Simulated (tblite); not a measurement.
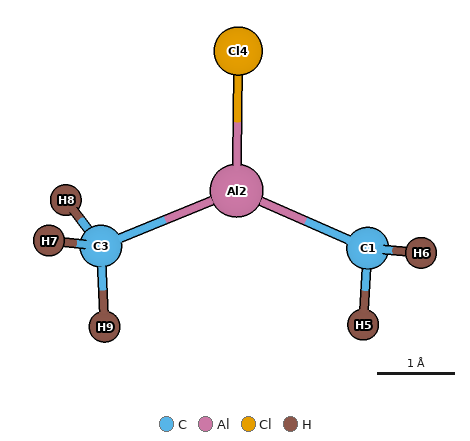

Fig. 1: The input geometry (ball-and-stick view, seen at a tilt; atoms are numbered from 1 in the order of the input). Sticks mark near contacts. Bond lengths as drawn: Al–C 1.94 to 1.97 Å, Al–Cl 2.13 Å and C–H 1.10 to 1.13 Å.

C₂H₅AlCl: geometry relaxation (part 1 of 2)

The run: geometry relaxation of C₂H₅AlCl, multiplicity 2, SMILES [CH2][Al]([CH3])[Cl]. Method and program: GFN2-xTB geometry optimisation, gas phase (tblite 0.8.0).

## Output
```
step      E/eV     max force
  0    -337.49451    1.599
  1    -337.57682    0.991
  2    -337.63142    0.726
  3    -337.64615    0.529
  4    -337.67695    0.577
  5    -337.68640    0.506
  6    -337.70574    0.327
  7    -337.71295    0.365
  8    -337.72265    0.373
  9    -337.72910    0.293
 10    -337.73400    0.208
 11    -337.73815    0.172
 12    -337.74137    0.148
 13    -337.74325    0.100
 14    -337.74409    0.081
 15    -337.74463    0.091
 16    -337.74534    0.107
 17    -337.74643    0.089
 18    -337.74752    0.081
 19    -337.74804    0.060
 20    -337.74856    0.079
 21    -337.74931    0.087
 22    -337.75023    0.084
 23    -337.75103    0.093
 24    -337.75158    0.082
 25    -337.75203    0.070
 26    -337.75250    0.067
 27    -337.75293    0.057
 28    -337.75323    0.057
 29    -337.75349    0.046
 30    -337.75383    0.065
 31    -337.75420    0.064
 32    -337.75455    0.065
 33    -337.75486    0.060
 34    -337.75518    0.065
 35    -337.75557    0.068
 36    -337.75595    0.051
 37    -337.75622    0.052
 38    -337.75638    0.045
 39    -337.75676    0.063
 40    -337.75749    0.103
 41    -337.75854    0.123
 42    -337.75934    0.085
 43    -337.75966    0.037
 44    -337.75975    0.030
 45    -337.75983    0.038
 46    -337.75993    0.037
 47    -337.76005    0.036
 48    -337.76017    0.038
 49    -337.76024    0.024
 50    -337.76030    0.019
 51    -337.76032    0.021
 52    -337.76034    0.018
 53    -337.76037    0.013
 54    -337.76039    0.009
```

## Trajectory as extended XYZ (Å, eV, eV/Å), 51 of the 55 frames kept, from step=0 to step=54
```
9
Properties=species:S:1:pos:R:3:forces:R:3 step=0 energy=-337.49451
C    -1.5863   -0.4621    0.5661   -0.4940   0.0090  -1.1690
Al   -0.0852    0.5864   -0.0714   -0.3950   1.4860   0.4390
C     1.6880   -0.1184   -0.5623    0.4580  -0.0520  -0.3660
Cl   -0.3271    2.6976   -0.1616    0.1440  -1.1580  -0.0330
H    -1.4577   -1.5457    0.4732   -0.1640   0.0700   0.2480
H    -2.5307   -0.1775    0.0188    0.5290  -0.2440   0.6900
H     2.0507    0.3993   -1.4798   -0.0750  -0.3080   0.4370
H     2.4188    0.0915    0.2387   -0.1610  -0.1430  -0.3140
H     1.6709   -1.2035   -0.7515    0.1590   0.3390   0.0680
9
Properties=species:S:1:pos:R:3:forces:R:3 step=1 energy=-337.57682
C    -1.5934   -0.4620    0.5494    0.0810  -0.0390  -0.8400
Al   -0.0908    0.6077   -0.0651   -0.1660   0.9110   0.3520
C     1.6945   -0.1192   -0.5675    0.0000   0.0370  -0.0580
Cl   -0.3250    2.6811   -0.1621    0.0990  -0.7600  -0.0310
H    -1.4600   -1.5447    0.4768   -0.1580   0.0550   0.2230
H    -2.5232   -0.1810    0.0287    0.0040  -0.1170   0.3840
H     2.0496    0.3949   -1.4735    0.0470  -0.1550   0.1460
H     2.4165    0.0895    0.2342   -0.0440  -0.1070  -0.2030
H     1.6732   -1.1987   -0.7505    0.1370   0.1750   0.0290
9
Properties=species:S:1:pos:R:3:forces:R:3 step=2 energy=-337.63142
C    -1.5927   -0.4632    0.5177    0.5870  -0.0310  -0.4260
Al   -0.0977    0.6429   -0.0521    0.1760  -0.2170   0.1940
C     1.6964   -0.1182   -0.5709   -0.4010   0.1360   0.2030
Cl   -0.3212    2.6520   -0.1632   -0.0060   0.1730  -0.0420
H    -1.4658   -1.5426    0.4849   -0.1100  -0.0470   0.1790
H    -2.5210   -0.1858    0.0438   -0.5450   0.0320   0.0650
H     2.0508    0.3887   -1.4671    0.1350   0.0090  -0.1310
H     2.4144    0.0855    0.2264    0.0990  -0.0480  -0.0370
H     1.6782   -1.1917   -0.7493    0.0650  -0.0070  -0.0050
9
Properties=species:S:1:pos:R:3:forces:R:3 step=3 energy=-337.64615
C    -1.5855   -0.4637    0.5065    0.3130  -0.0240  -0.4260
Al   -0.0966    0.6457   -0.0473    0.2360  -0.2430   0.1210
C     1.6919   -0.1163   -0.5691   -0.2850   0.1160   0.1370
Cl   -0.3207    2.6498   -0.1640   -0.0160   0.2560  -0.0350
H    -1.4681   -1.5430    0.4887   -0.0870  -0.0740   0.1680
H    -2.5273   -0.1862    0.0475   -0.3750   0.0000   0.1330
H     2.0527    0.3877   -1.4674    0.0900  -0.0050  -0.0760
H     2.4153    0.0842    0.2245    0.0900  -0.0360  -0.0250
H     1.6799   -1.1905   -0.7492    0.0350   0.0100   0.0030
9
Properties=species:S:1:pos:R:3:forces:R:3 step=4 energy=-337.67695
C    -1.5643   -0.4656    0.4584   -0.4490  -0.1820  -0.3140
Al   -0.0862    0.6508   -0.0307    0.2840  -0.0680  -0.1200
C     1.6750   -0.1081   -0.5628    0.2520  -0.0330  -0.0670
Cl   -0.3195    2.6493   -0.1671   -0.0220   0.3160   0.0090
H    -1.4774   -1.5467    0.5048   -0.0290  -0.0250   0.1250
H    -2.5506   -0.1892    0.0658    0.0710  -0.0620   0.2490
H     2.0592    0.3832   -1.4680   -0.0650  -0.0290   0.0900
H     2.4198    0.0793    0.2179    0.0380   0.0060  -0.0040
H     1.6854   -1.1852   -0.7481   -0.0800   0.0770   0.0340
9
Properties=species:S:1:pos:R:3:forces:R:3 step=5 energy=-337.68640
C    -1.5630   -0.4693    0.4392   -0.4210  -0.1380  -0.2450
Al   -0.0794    0.6524   -0.0270    0.1740  -0.0190  -0.1620
C     1.6733   -0.1062   -0.5615    0.3370  -0.0580  -0.0800
Cl   -0.3193    2.6526   -0.1679   -0.0140   0.2640   0.0280
H    -1.4808   -1.5478    0.5116   -0.0230  -0.0530   0.1070
H    -2.5575   -0.1908    0.0746    0.0620  -0.0540   0.2170
H     2.0604    0.3814   -1.4670   -0.0720  -0.0090   0.0780
H     2.4217    0.0778    0.2157    0.0600   0.0200   0.0240
H     1.6860   -1.1825   -0.7474   -0.1020   0.0460   0.0320
9
Properties=species:S:1:pos:R:3:forces:R:3 step=6 energy=-337.70574
C    -1.5662   -0.4808    0.3874   -0.1190  -0.0480  -0.0780
Al   -0.0613    0.6567   -0.0223   -0.1690   0.0650  -0.2370
C     1.6779   -0.1031   -0.5597    0.3210  -0.0590  -0.0170
Cl   -0.3190    2.6658   -0.1689    0.0150   0.0600   0.0770
H    -1.4899   -1.5523    0.5308   -0.0250  -0.0320   0.0560
H    -2.5755   -0.1955    0.1001   -0.0600  -0.0160   0.1170
H     2.0621    0.3778   -1.4640   -0.0140   0.0660  -0.0370
H     2.4286    0.0748    0.2115    0.1690   0.0440   0.1040
H     1.6848   -1.1757   -0.7448   -0.1180  -0.0810   0.0140
9
Properties=species:S:1:pos:R:3:forces:R:3 step=8 energy=-337.72265
C    -1.5744   -0.4965    0.3311    0.0940   0.0270   0.0300
Al   -0.0541    0.6629   -0.0348   -0.2530   0.0060  -0.2740
C     1.6994   -0.1027   -0.5567   -0.0190   0.0360   0.0950
Cl   -0.3176    2.6832   -0.1643    0.0300  -0.1280   0.0960
H    -1.5010   -1.5572    0.5536   -0.0230   0.0640  -0.0110
H    -2.5996   -0.2010    0.1333   -0.0810  -0.0070   0.0620
H     2.0643    0.3791   -1.4649    0.0860   0.0560  -0.0770
H     2.4483    0.0747    0.2143    0.2060   0.0090   0.0600
H     1.6762   -1.1749   -0.7413   -0.0400  -0.0630   0.0180
9
Properties=species:S:1:pos:R:3:forces:R:3 step=9 energy=-337.72910
C    -1.5786   -0.5023    0.3127    0.1000   0.0690   0.0380
Al   -0.0582    0.6647   -0.0489   -0.1590  -0.0520  -0.2410
C     1.7102   -0.1025   -0.5539   -0.1430   0.0790   0.0930
Cl   -0.3164    2.6882   -0.1596    0.0220  -0.1580   0.0830
H    -1.5052   -1.5574    0.5614   -0.0130   0.0710  -0.0270
H    -2.6091   -0.2032    0.1472   -0.0600  -0.0100   0.0530
H     2.0666    0.3815   -1.4671    0.1010  -0.0040  -0.0070
H     2.4614    0.0755    0.2179    0.1380  -0.0250  -0.0270
H     1.6707   -1.1768   -0.7395    0.0140   0.0300   0.0350
9
Properties=species:S:1:pos:R:3:forces:R:3 step=10 energy=-337.73400
C    -1.5808   -0.5045    0.3032    0.0320   0.0720   0.0280
Al   -0.0649    0.6648   -0.0643   -0.0300  -0.0960  -0.1820
C     1.7160   -0.1012   -0.5507   -0.1600   0.0930   0.0590
Cl   -0.3153    2.6883   -0.1545    0.0050  -0.1290   0.0610
H    -1.5079   -1.5562    0.5654    0.0010   0.0640  -0.0320
H    -2.6154   -0.2049    0.1572   -0.0270  -0.0110   0.0500
H     2.0698    0.3832   -1.4685    0.0900  -0.0580   0.0680
H     2.4729    0.0757    0.2201    0.0400  -0.0480  -0.1020
H     1.6670   -1.1776   -0.7376    0.0480   0.1120   0.0500
9
Properties=species:S:1:pos:R:3:forces:R:3 step=11 energy=-337.73815
C    -1.5820   -0.5040    0.2992   -0.0520   0.0500   0.0080
Al   -0.0719    0.6630   -0.0802    0.0800  -0.1090  -0.1060
C     1.7174   -0.0985   -0.5473   -0.0990   0.0760   0.0080
Cl   -0.3143    2.6848   -0.1492   -0.0140  -0.0720   0.0360
H    -1.5094   -1.5538    0.5667    0.0160   0.0430  -0.0260
H    -2.6197   -0.2063    0.1646   -0.0050  -0.0050   0.0500
H     2.0740    0.3834   -1.4681    0.0670  -0.0830   0.1090
H     2.4821    0.0751    0.2198   -0.0500  -0.0490  -0.1340
H     1.6652   -1.1762   -0.7351    0.0570   0.1470   0.0550
9
Properties=species:S:1:pos:R:3:forces:R:3 step=12 energy=-337.74137
C    -1.5830   -0.5023    0.2960   -0.1210   0.0120  -0.0070
Al   -0.0761    0.6598   -0.0943    0.1160  -0.0860  -0.0310
C     1.7161   -0.0948   -0.5444   -0.0060   0.0370  -0.0380
Cl   -0.3138    2.6800   -0.1445   -0.0280  -0.0230   0.0160
H    -1.5103   -1.5510    0.5673    0.0280   0.0330  -0.0220
H    -2.6235   -0.2073    0.1712    0.0150   0.0060   0.0490
H     2.0788    0.3820   -1.4658    0.0480  -0.0700   0.0910
H     2.4882    0.0736    0.2168   -0.0960  -0.0270  -0.1040
H     1.6651   -1.1722   -0.7321    0.0430   0.1180   0.0470
9
Properties=species:S:1:pos:R:3:forces:R:3 step=13 energy=-337.74325
C    -1.5852   -0.5011    0.2938   -0.0980   0.0020  -0.0210
Al   -0.0767    0.6563   -0.1031    0.0730  -0.0470   0.0230
C     1.7148   -0.0918   -0.5431    0.0470   0.0030  -0.0590
Cl   -0.3139    2.6763   -0.1413   -0.0320  -0.0080   0.0040
H    -1.5104   -1.5486    0.5672    0.0300   0.0130  -0.0160
H    -2.6260   -0.2078    0.1761   -0.0060   0.0210   0.0440
H     2.0828    0.3798   -1.4629    0.0460  -0.0320   0.0290
H     2.4902    0.0721    0.2131   -0.0820   0.0040  -0.0350
H     1.6659   -1.1677   -0.7295    0.0220   0.0450   0.0290
9
Properties=species:S:1:pos:R:3:forces:R:3 step=14 energy=-337.74409
C    -1.5873   -0.5014    0.2879   -0.0790  -0.0110  -0.0110
Al   -0.0748    0.6546   -0.1064    0.0100  -0.0240   0.0380
C     1.7151   -0.0900   -0.5432    0.0480  -0.0120  -0.0520
Cl   -0.3145    2.6751   -0.1397   -0.0300  -0.0160   0.0030
H    -1.5108   -1.5475    0.5686    0.0280   0.0300  -0.0230
H    -2.6294   -0.2079    0.1813    0.0040   0.0250   0.0400
H     2.0859    0.3782   -1.4613    0.0550  -0.0020  -0.0280
H     2.4906    0.0713    0.2106   -0.0460   0.0250   0.0220
H     1.6666   -1.1646   -0.7276    0.0090  -0.0150   0.0130
9
Properties=species:S:1:pos:R:3:forces:R:3 step=15 energy=-337.74463
C    -1.5902   -0.5015    0.2865    0.0140   0.0180  -0.0180
Al   -0.0737    0.6528   -0.1073   -0.0320  -0.0110   0.0410
C     1.7161   -0.0895   -0.5445    0.0190  -0.0120  -0.0360
Cl   -0.3155    2.6739   -0.1389   -0.0260  -0.0280   0.0040
H    -1.5100   -1.5462    0.5681    0.0170   0.0000  -0.0160
H    -2.6303   -0.2073    0.1839   -0.0490   0.0350   0.0350
H     2.0886    0.3773   -1.4609    0.0640   0.0140  -0.0630
H     2.4893    0.0715    0.2098   -0.0140   0.0350   0.0560
H     1.6673   -1.1633   -0.7263    0.0080  -0.0520  -0.0010
9
Properties=species:S:1:pos:R:3:forces:R:3 step=16 energy=-337.74534
C    -1.5934   -0.5024    0.2783    0.0280   0.0130   0.0020
Al   -0.0720    0.6511   -0.1081   -0.0690  -0.0020   0.0230
C     1.7183   -0.0885   -0.5463   -0.0050  -0.0100  -0.0130
Cl   -0.3170    2.6728   -0.1375   -0.0230  -0.0380   0.0080
H    -1.5100   -1.5450    0.5695    0.0090   0.0190  -0.0280
H    -2.6350   -0.2064    0.1910   -0.0240   0.0300   0.0300
H     2.0936    0.3762   -1.4616    0.0660   0.0200  -0.0820
H     2.4890    0.0721    0.2095    0.0090   0.0430   0.0750
H     1.6679   -1.1622   -0.7245    0.0090  -0.0760  -0.0150
9
Properties=species:S:1:pos:R:3:forces:R:3 step=17 energy=-337.74643
C    -1.5984   -0.5023    0.2720    0.0830   0.0310   0.0110
Al   -0.0719    0.6478   -0.1092   -0.0700   0.0080  -0.0060
C     1.7214   -0.0877   -0.5497   -0.0320  -0.0060   0.0110
Cl   -0.3200    2.6694   -0.1354   -0.0190  -0.0350   0.0120
H    -1.5085   -1.5423    0.5688   -0.0110  -0.0030  -0.0260
H    -2.6397   -0.2040    0.1994   -0.0380   0.0270   0.0260
H     2.1019    0.3751   -1.4640    0.0530   0.0070  -0.0700
H     2.4873    0.0741    0.2107    0.0160   0.0440   0.0720
H     1.6693   -1.1623   -0.7223    0.0190  -0.0730  -0.0310
9
Properties=species:S:1:pos:R:3:forces:R:3 step=18 energy=-337.74752
C    -1.6032   -0.5010    0.2661    0.0730   0.0280   0.0220
Al   -0.0736    0.6436   -0.1118   -0.0260   0.0190  -0.0400
C     1.7244   -0.0868   -0.5537   -0.0280  -0.0090   0.0220
Cl   -0.3239    2.6639   -0.1322   -0.0200  -0.0100   0.0140
H    -1.5067   -1.5390    0.5668   -0.0320  -0.0210  -0.0240
H    -2.6455   -0.2005    0.2098   -0.0140   0.0150   0.0250
H     2.1131    0.3736   -1.4678    0.0210  -0.0230  -0.0210
H     2.4854    0.0773    0.2132   -0.0070   0.0390   0.0420
H     1.6715   -1.1635   -0.7201    0.0320  -0.0370  -0.0400
9
Properties=species:S:1:pos:R:3:forces:R:3 step=19 energy=-337.74804
C    -1.6046   -0.4991    0.2668    0.0510   0.0170   0.0200
Al   -0.0754    0.6414   -0.1140    0.0200   0.0240  -0.0510
C     1.7252   -0.0866   -0.5556   -0.0100  -0.0150   0.0150
Cl   -0.3263    2.6605   -0.1304   -0.0210   0.0150   0.0120
H    -1.5058   -1.5375    0.5641   -0.0410  -0.0330  -0.0190
H    -2.6472   -0.1983    0.2138   -0.0060   0.0090   0.0270
H     2.1188    0.3724   -1.4698   -0.0020  -0.0390   0.0150
H     2.4835    0.0797    0.2151   -0.0290   0.0310   0.0170
H     1.6734   -1.1647   -0.7199    0.0380  -0.0080  -0.0370
9
Properties=species:S:1:pos:R:3:forces:R:3 step=21 energy=-337.74931
C    -1.6043   -0.4940    0.2738   -0.0360  -0.0260   0.0040
Al   -0.0773    0.6385   -0.1214    0.0730   0.0280  -0.0390
C     1.7256   -0.0880   -0.5588    0.0290  -0.0240  -0.0160
Cl   -0.3328    2.6549   -0.1263   -0.0190   0.0540   0.0020
H    -1.5064   -1.5368    0.5561   -0.0460  -0.0270  -0.0120
H    -2.6486   -0.1930    0.2214    0.0440  -0.0020   0.0350
H     2.1290    0.3674   -1.4724   -0.0270  -0.0410   0.0570
H     2.4761    0.0867    0.2202   -0.0600   0.0050  -0.0230
H     1.6802   -1.1679   -0.7222    0.0420   0.0320  -0.0070
9
Properties=species:S:1:pos:R:3:forces:R:3 step=22 energy=-337.75023
C    -1.6041   -0.4909    0.2783   -0.0650  -0.0450  -0.0110
Al   -0.0765    0.6373   -0.1279    0.0550   0.0210  -0.0180
C     1.7265   -0.0899   -0.5615    0.0320  -0.0200  -0.0270
Cl   -0.3384    2.6526   -0.1233   -0.0130   0.0600  -0.0060
H    -1.5087   -1.5374    0.5498   -0.0430  -0.0110  -0.0110
H    -2.6493   -0.1889    0.2288    0.0750  -0.0040   0.0380
H     2.1363    0.3623   -1.4734   -0.0250  -0.0200   0.0520
H     2.4689    0.0927    0.2241   -0.0560  -0.0140  -0.0350
H     1.6867   -1.1701   -0.7247    0.0400   0.0330   0.0190
9
Properties=species:S:1:pos:R:3:forces:R:3 step=23 energy=-337.75103
C    -1.6045   -0.4895    0.2797   -0.0510  -0.0440  -0.0230
Al   -0.0746    0.6371   -0.1338    0.0040   0.0060   0.0030
C     1.7280   -0.0919   -0.5641    0.0110  -0.0080  -0.0250
Cl   -0.3438    2.6520   -0.1206   -0.0030   0.0470  -0.0120
H    -1.5121   -1.5383    0.5447   -0.0360   0.0010  -0.0120
H    -2.6497   -0.1853    0.2375    0.0860   0.0020   0.0360
H     2.1429    0.3573   -1.4737   -0.0110   0.0100   0.0250
H     2.4618    0.0979    0.2273   -0.0350  -0.0270  -0.0310
H     1.6935   -1.1717   -0.7266    0.0340   0.0130   0.0380
9
Properties=species:S:1:pos:R:3:forces:R:3 step=24 energy=-337.75158
C    -1.6053   -0.4900    0.2773   -0.0150  -0.0300  -0.0240
Al   -0.0730    0.6374   -0.1375   -0.0430  -0.0080   0.0110
C     1.7294   -0.0932   -0.5660   -0.0180   0.0050  -0.0140
Cl   -0.3474    2.6529   -0.1190    0.0050   0.0250  -0.0130
H    -1.5156   -1.5391    0.5422   -0.0260   0.0020  -0.0140
H    -2.6496   -0.1831    0.2453    0.0750   0.0140   0.0300
H     2.1472    0.3542   -1.4736    0.0040   0.0320  -0.0050
H     2.4571    0.1007    0.2287   -0.0080  -0.0270  -0.0130
H     1.6984   -1.1724   -0.7270    0.0250  -0.0110   0.0430
9
Properties=species:S:1:pos:R:3:forces:R:3 step=25 energy=-337.75203
C    -1.6061   -0.4913    0.2732    0.0220  -0.0180  -0.0180
Al   -0.0724    0.6379   -0.1398   -0.0670  -0.0170   0.0090
C     1.7302   -0.0938   -0.5676   -0.0370   0.0130  -0.0030
Cl   -0.3497    2.6541   -0.1182    0.0110   0.0020  -0.0130
H    -1.5189   -1.5397    0.5407   -0.0150  -0.0050  -0.0160
H    -2.6488   -0.1813    0.2525    0.0480   0.0290   0.0240
H     2.1507    0.3526   -1.4736    0.0110   0.0410  -0.0220
H     2.4540    0.1021    0.2293    0.0110  -0.0190   0.0030
H     1.7025   -1.1729   -0.7262    0.0150  -0.0260   0.0380
9
Properties=species:S:1:pos:R:3:forces:R:3 step=26 energy=-337.75250
C    -1.6068   -0.4931    0.2679    0.0450  -0.0080  -0.0080
Al   -0.0731    0.6381   -0.1427   -0.0640  -0.0200   0.0010
C     1.7306   -0.0942   -0.5695   -0.0400   0.0160   0.0080
Cl   -0.3522    2.6551   -0.1172    0.0150  -0.0190  -0.0130
H    -1.5229   -1.5404    0.5389   -0.0010  -0.0180  -0.0180
H    -2.6473   -0.1787    0.2613    0.0170   0.0440   0.0160
H     2.1549    0.3515   -1.4739    0.0070   0.0390  -0.0260
H     2.4509    0.1032    0.2299    0.0190  -0.0080   0.0130
H     1.7072   -1.1738   -0.7245    0.0010  -0.0260   0.0270
9
Properties=species:S:1:pos:R:3:forces:R:3 step=27 energy=-337.75293
C    -1.6069   -0.4948    0.2637    0.0450  -0.0060   0.0020
Al   -0.0751    0.6377   -0.1461   -0.0310  -0.0180  -0.0070
C     1.7303   -0.0944   -0.5715   -0.0230   0.0130   0.0130
Cl   -0.3545    2.6553   -0.1164    0.0160  -0.0330  -0.0140
H    -1.5267   -1.5415    0.5361    0.0100  -0.0330  -0.0190
H    -2.6449   -0.1750    0.2704   -0.0100   0.0550   0.0110
H     2.1595    0.3509   -1.4744   -0.0070   0.0280  -0.0130
H     2.4476    0.1044    0.2308    0.0140   0.0050   0.0130
H     1.7122   -1.1751   -0.7222   -0.0140  -0.0110   0.0140
9
Properties=species:S:1:pos:R:3:forces:R:3 step=28 energy=-337.75323
C    -1.6063   -0.4958    0.2621    0.0230  -0.0100   0.0060
Al   -0.0774    0.6370   -0.1492    0.0100  -0.0130  -0.0110
C     1.7296   -0.0943   -0.5728    0.0000   0.0070   0.0130
Cl   -0.3560    2.6546   -0.1160    0.0150  -0.0340  -0.0170
H    -1.5292   -1.5428    0.5330    0.0130  -0.0400  -0.0190
H    -2.6427   -0.1711    0.2768   -0.0170   0.0530   0.0110
H     2.1626    0.3509   -1.4749   -0.0210   0.0140   0.0040
H     2.4451    0.1054    0.2316    0.0030   0.0140   0.0080
H     1.7158   -1.1761   -0.7203   -0.0250   0.0090   0.0040
9
Properties=species:S:1:pos:R:3:forces:R:3 step=29 energy=-337.75349
C    -1.6054   -0.4966    0.2624   -0.0030  -0.0140   0.0060
Al   -0.0793    0.6360   -0.1517    0.0430  -0.0100  -0.0080
C     1.7288   -0.0943   -0.5735    0.0190   0.0020   0.0100
Cl   -0.3567    2.6534   -0.1162    0.0120  -0.0280  -0.0190
H    -1.5307   -1.5447    0.5298    0.0090  -0.0370  -0.0180
H    -2.6404   -0.1670    0.2810   -0.0140   0.0420   0.0130
H     2.1641    0.3513   -1.4750   -0.0310   0.0020   0.0180
H     2.4430    0.1064    0.2323   -0.0060   0.0190   0.0020
H     1.7180   -1.1769   -0.7188   -0.0300   0.0240  -0.0030
```

The GFN2-xTB geometry optimisation behind this (9 atoms in its input) took 0.25 s of wall time on one thread of Arm Neoverse V1. The host was shared with other jobs.
